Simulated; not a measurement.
```xyz
8
charge 1, multiplicity 1
O    -1.6539    0.5441   -1.2918
Si   -0.2319    0.8015   -0.6404
Si    0.8328   -0.6543    0.8918
H    -2.2288   -0.2148   -1.1396
H     0.2820    2.0846   -1.1597
H     1.0314    0.2138    2.0740
H     2.0845   -1.0045    0.1837
H    -0.1160   -1.7704    1.0821
```

What structure does this define?

It has 8 atoms: 5 hydrogen, 1 oxygen and 2 silicon (H₅OSi₂⁺). Coordination: 1 O bent; 1 Si trigonal planar; 1 Si tetrahedral.

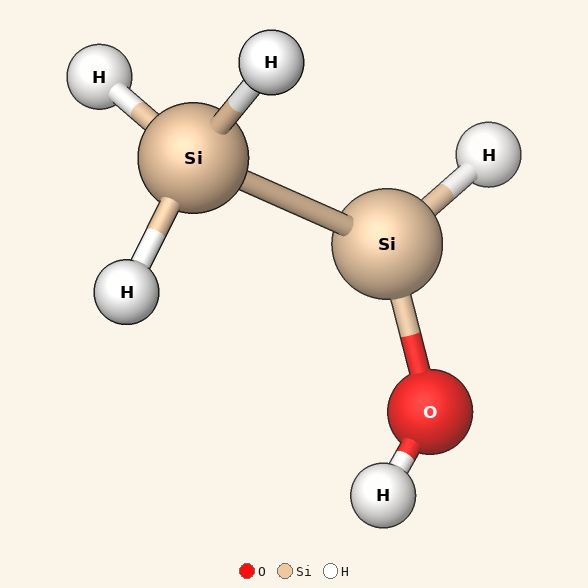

The picture comes from a calculation with the program.

Timing: the wB97M-V/def2-TZVPP run behind this (8 atoms in its input) took 12 s on 2 threads of Arm Neoverse N1. The host was shared, so the time is rough. The program was a development build.
